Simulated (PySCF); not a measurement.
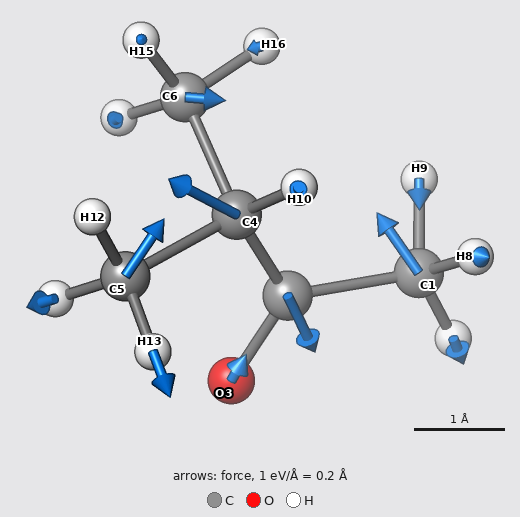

Starting geometry of C5H10O with the computed forces as blue arrows. Style: ball-and-stick. Shown at a tilt.

The start comes from MMFF94s. Its atoms were then displaced at random by about 0.03 Å.

Level of theory: PBE0-D3(BJ)/def2-SVP geometry optimisation, gas phase in PySCF 2.14.0, density-fitted response routines. 

### Is this structure relaxed? If not, where do the atoms go?

It isn't relaxed: the largest force vector, on a C atom, is 5.80 eV/Å. The final displacements have little in common with the starting forces (cosine between the two patterns 0.12). The largest moves after the best rigid fit, 0.65 Å, are those of H atoms. By element the largest moves are H 0.65 Å, O 0.47 Å, C 0.23 Å. Among the contacts that change: C–C 1.619 → 1.518 Å, C–C 1.424 → 1.524 Å, C–H 1.176 → 1.102 Å, C–H 1.029 → 1.099 Å. Bond angles that change, for instance: C–C–H 114.6° → 105.3°, C–C–C 105.5° → 112.3°, C–C–H 103.5° → 109.3°. Among other motions, groups turn about C–C by about 25°. The energy falls by 0.817 eV in 15 geometry steps.

Time and hardware: the PBE0-D3(BJ)/def2-SVP geometry optimisation behind this (16 atoms in its input) took 83 s of wall time on one thread of Arm Neoverse V2, with a peak memory of 0.57 GiB. The host was shared with other jobs, which can slow a run.
